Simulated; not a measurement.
AlN2H5 and related structures: several calculations on one system

### Relaxation

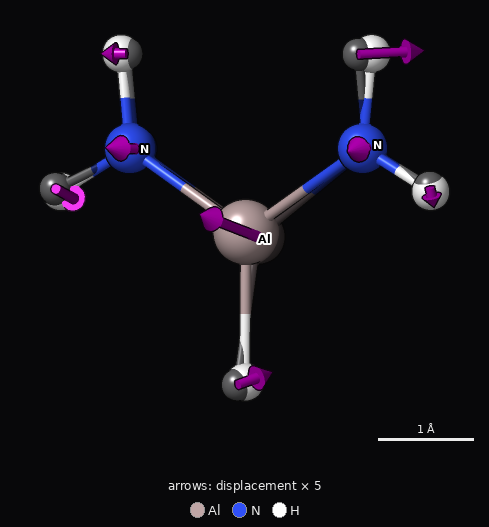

This is a relaxation of AlN2H5. The starting structure is drawn faded, the final one solid; purple arrows show the displacements, 5 times their true length. The two geometries are superimposed by the best rigid fit.

The picture is a ball-and-stick view, seen from a free direction.

It is one of the separated products of a reaction.

These are results of RKS PBE0-D4/def2-TZVP, not measurements. Settings: force threshold 0.005 eV/Å; at most 200 steps.

Q: What happened in the run?

A: The largest move after the best rigid fit is that of the Al atom, 0.20 Å. Largest moves by element: Al 0.20 Å, H 0.16 Å, N 0.09 Å. Some distances before and after: Al–N 1.789 → 1.769 Å, Al–H 1.589 → 1.580 Å. Among the angles between lasting bonds that change: N–Al–N 116.8° → 120.4°. After 5 geometry steps the energy has fallen by 0.125 eV. The largest force component goes from 0.94 to 0.0022 eV/Å.

### Relaxation

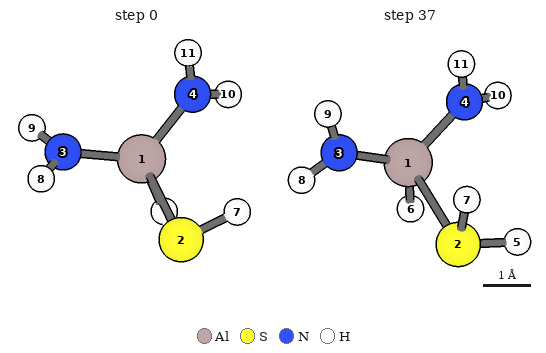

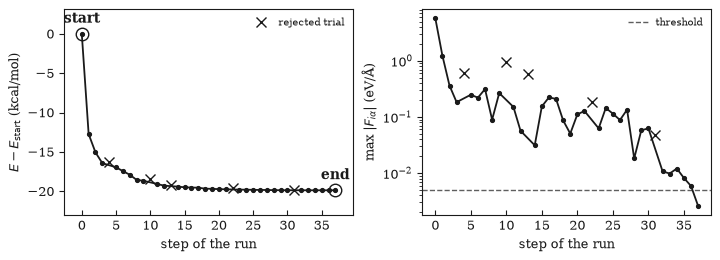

First and last geometry of a relaxation of AlN₂H₇S (started from a transition state, displaced along its imaginary mode), with the history of the run. A ball-and-stick model, seen at a tilt.

Theory: RKS PBE0-D4/def2-TZVP.

The input:
```yaml
crystal:
  periodic: [false, false, false]
  atoms:
    - {symbol: Al, position_ang: [-0.293752, -0.220643, -0.213677]}
    - {symbol: S, position_ang: [1.189877, 1.840410, -0.418952]}
    - {symbol: N, position_ang: [0.817529, -1.449051, -0.911633]}
    - {symbol: N, position_ang: [-0.977551, -0.371764, 1.425753]}
    - {symbol: H, position_ang: [0.085653, 1.699583, -0.882528]}
    - {symbol: H, position_ang: [-1.213521, 0.727331, -1.081530]}
    - {symbol: H, position_ang: [0.725313, 2.325620, 0.751668]}
    - {symbol: H, position_ang: [1.686712, -1.292730, -1.388001]}
    - {symbol: H, position_ang: [0.478129, -2.373977, -1.112043]}
    - {symbol: H, position_ang: [-1.840325, 0.079519, 1.661461]}
    - {symbol: H, position_ang: [-0.658164, -0.964197, 2.169484]}
basis:
  gaussian: {orbitals: def2-TZVP}
hamiltonian: {xc: pbe0, dispersion: d4}
relax: {f_tol: 0.005, max_steps: 200}
```

Command:
```bash
dft run in.yaml --threads 4 --pin off --events-out ev --progress --plain --max-ram 9574MiB
```

Q: Read the history and describe the run.

A: It converged. Over 32 accepted moves (37 points after the start) the energy falls by 19.9 kcal/mol. Largest force component: 5.8 eV/Å at the start, 0.0026 eV/Å at the end. The line search rejected the trial steps at points 4, 10, 13, 22, 31 of the run, counted from 0. The atom that moves furthest after the best rigid fit is H5 (1.45 Å). Largest moves by element: H 1.45 Å, Al 0.37 Å, S 0.31 Å, N 0.21 Å. Near-neighbour distances that change, for instance: S2–H5 1.206 → 1.344 Å, Al1–S2 2.548 → 2.681 Å, Al1–H6 1.580 → 1.589 Å, S2–H7 1.350 → 1.342 Å. Among the angles between lasting bonds that change: Al1–S2–H5 53.4° → 99.3°, S2–Al1–H6 79.0° → 93.9°, S2–Al1–N4 111.5° → 100.2°. Among other motions, groups turn about Al1–S2 by about 70°, Al1–N3 by about 65°.

### Reaction

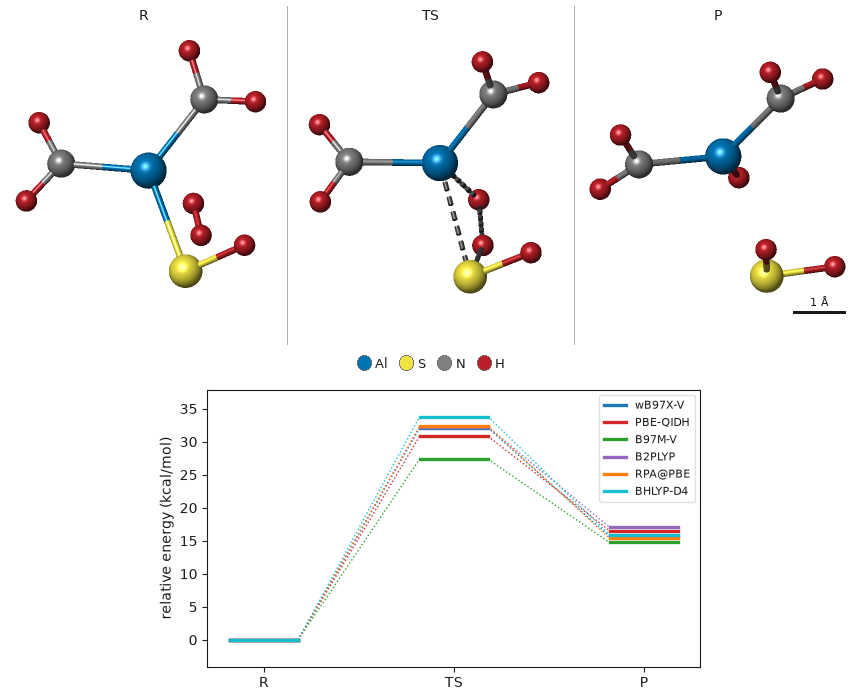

A reaction step of AlN2H7S, with its energy diagram. The picture is a ball-and-stick view, seen face on. Dashed sticks mark bonds that form or break.

Stationary points at PBE0-D4/def2-TZVP, single-point energies with wB97X-V, PBE-QIDH, B97M-V, B2PLYP, RPA@PBE, BHLYP-D4 (def2-TZVPP where no basis is named). The energies are electronic, without zero-point or thermal terms, and both ends are the minima reached downhill from the saddle, with any fragments still in contact.

### Describe the step and its energetics.

Counted by bonded pieces, R holds AlH₅SN₂ + H₂ and P holds AlH₅N₂ + H₂S. From R over the saddle to P, bonds form: Al–H (3.16 → 1.70 → 1.59 Å), H–S (3.33 → 1.56 → 1.34 Å). Bonds break: Al–S (2.19 → 2.45 → 2.68 Å), H–H (0.75 → 1.20 → 3.50 Å). The saddle has one imaginary mode, 865i cm⁻¹. With wB97X-V the barrier is 32.1 kcal/mol from R and 16.4 kcal/mol from P, and P lies 15.7 kcal/mol above R.

| level | barrier from R (kcal/mol) | barrier from P (kcal/mol) | P less R (kcal/mol) |
| --- | --- | --- | --- |
| wB97X-V | 32.1 | 16.4 | 15.7 |
| PBE-QIDH | 30.8 | 14.3 | 16.5 |
| B97M-V | 27.4 | 12.6 | 14.7 |
| B2PLYP | 32.2 | 15.1 | 17.1 |
| RPA@PBE | 32.4 | 17.0 | 15.4 |
| BHLYP-D4 | 33.8 | 17.9 | 15.9 |

Limits of the set-up: the start holds two separate molecules, 3.0 Å apart at their closest, whose relative position is a soft coordinate.

Timing: 23 timed runs behind this (inputs of 8 to 11 atoms) needed 2.5 s to 1.9 min of wall time each (median 6 s), on 4 threads of Arm Neoverse V1. Of these: BHLYP-D4/def2-TZVPP (3 runs, 11 atoms), 2.5 to 2.6 s each; wB97X-V/def2-TZVPP (3 runs, 11 atoms), 7 to 7.5 s each; PBE0-D4/def2-TZVP relaxation (8 atoms), 7.5 s; B97M-V/def2-TZVPP (3 runs, 11 atoms), 8 to 9.5 s each; PBE0-D4/def2-TZVP (11 atoms), 98 s; PBE0-D4/def2-TZVP vibrational analysis (3 runs, 11 atoms), 1.9 min each. Each time covers all that its run computed. The hosts were shared, and the program was a development build.
